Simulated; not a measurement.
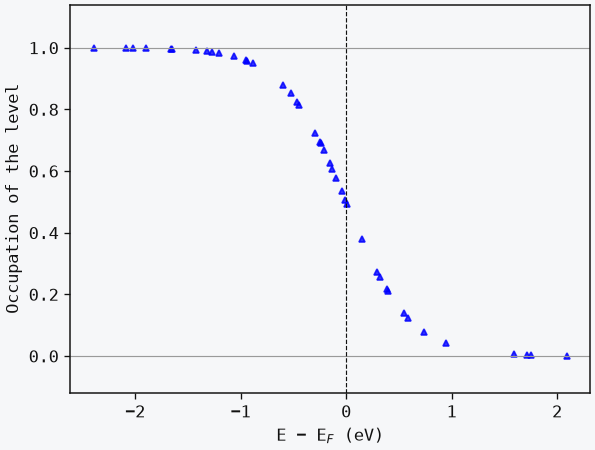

Occupations of the one-electron levels of the k mesh against their energy, from a run on CO₂, space group Cmce (No. 64), 6 atoms in the cell, with the program.

Name the smearing function and its width.

Fermi-Dirac smearing with a width of 0.3 eV. The occupations stay between 0 and 1 and have long exponential tails; the slope at the Fermi level is 1/(4 × width).

Is that width safe?

It is wide: energies, forces and moments pick up smearing errors, and small gaps get partly filled, so it should be reduced or extrapolated to zero width.

Run time: the run behind this (6 atoms in its input) took 11 s of wall time on one thread of Intel Xeon Platinum 8488C (Sapphire Rapids). The host was shared with other jobs. The program was a development build.
